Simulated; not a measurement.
# Layer-resolved density of states of Zr₂CO₂ MXene monolayer

The density of states of Zr₂CO₂ MXene monolayer, projected onto the atoms of each layer (PBE-D3(BJ), 18 × 18 k-points in the plane). Symbols along the top name the layers, the dashed line is the valence edge. The brightest or darkest 1 % of values share one colour.

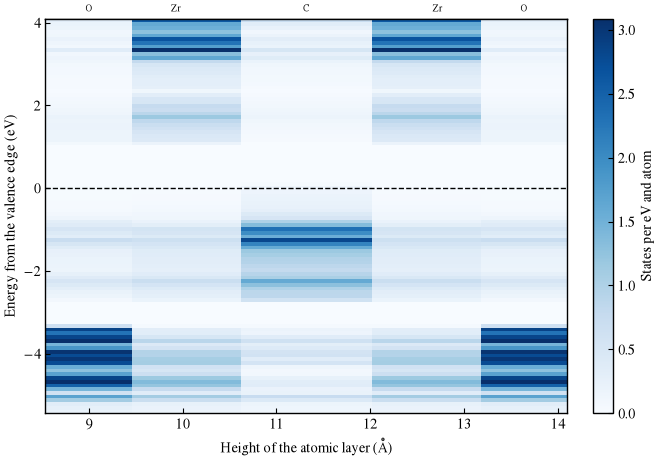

On this mesh of k-points the gap is 0.95 eV, and no layer has states in it. In the top 1 eV of the valence band the C layer at 11.3 Å has the most states per atom (0.59 per eV), in the lowest 1 eV of the conduction band the Zr layers at 9.9 and 12.7 Å (0.59). Only some of the empty bands were computed, so the map stops below the last of them and may lack states near its top. The sheet is a model: the run doesn't tell whether it can be made.

Measured cost: 25 s on 2 threads of Intel Xeon 6975P-C (Granite Rapids), shared host (SCF, bands and DOS, PBE-D3(BJ), Zr2CO2, 5 atoms, k-mesh 18×18×1, cutoff 420 eV).
